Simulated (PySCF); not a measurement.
# C2HCl3: the cost of one run

Programs: PySCF 2.14.0, with density-fitted response routines of our own. Each step states its level of theory. These are calculated values for one molecule in the gas phase, unless marked as measured. Atoms count from 0, in the outputs and in this text.

### 1 The molecule as given

6 atoms, charge 0, multiplicity 1; geometry from: MMFF94s. The atoms were then displaced at random by about 0.03 Å, so the start is not that level's minimum.

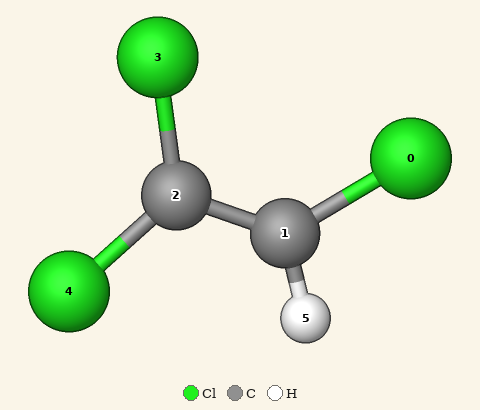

As it starts; chlorine green, carbon grey, hydrogen white, atoms numbered; sticks join atoms by distance.

### 2 Relaxing the molecule at PBE0-D3(BJ)/def2-SVP

The job: settings as JSON, then the geometry in Å.

```
{"job": {"xc": "PBE0", "basis": "def2-SVP", "d3": "d3bj", "grid": 1, "shake": 0.03, "kind": "geom"}, "charge": 0, "multiplicity": 1}
Cl     2.000100     0.870120    -0.000480
C      0.656120    -0.223500    -0.030380
C     -0.694590     0.053340    -0.008390
Cl    -1.171700     1.669170     0.080130
Cl    -1.781860    -1.262270    -0.033270
H      1.055050    -1.202870    -0.076880
```

Started as:

```sh
OMP_NUM_THREADS=1 python probes_run.py task.json out
```

The driver reads the jobs from task.json and runs them one after another.

**Question.** How long does this first job take on 1 thread of Intel Xeon Platinum 8488C, shared host, and how much memory does it need?

About 17 s, with a peak of 0.37 GiB.
